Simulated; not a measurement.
# Glassy 35SiO₂-35B₂O₃-15MgO-15K₂O (mol %): density of states

Glassy 35SiO₂-35B₂O₃-15MgO-15K₂O (mol %). The cell has 92 atoms. It was melted and quenched with a classical force field, then relaxed with the functional used here. Calculated with the revPBE functional (a plane-wave cutoff of 420 eV and the Γ point alone). The curves show what each element contributes.

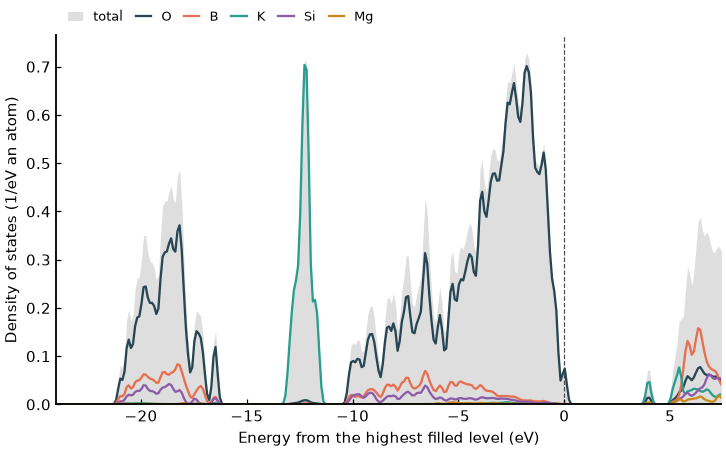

Filled and empty levels are 4.0 eV apart. Only the Γ point was run; other k-points may narrow this a little. The uppermost 1.5 eV of filled states are almost all O p. The coloured curves come from projections on atomic orbitals, which miss part of the empty states. From −13.2 to −11.4 eV lie the K p states, 6 electrons an atom. The lone peak at 4.0 eV is a single level: the Γ point catches only the bottom of that band, and more k-points would fill the empty stretch above it. revPBE as a rule gives too small a gap. This cell is one sample of the disorder; single levels at the edges of the gap, and with them its width, differ from sample to sample.

The run (SCF and DOS, revPBE, K8Mg4Si9B18O53, 92 atoms, k-mesh 1×1×1, cutoff 420 eV) took 15 s on 4 threads of Arm Neoverse V2, shared host.
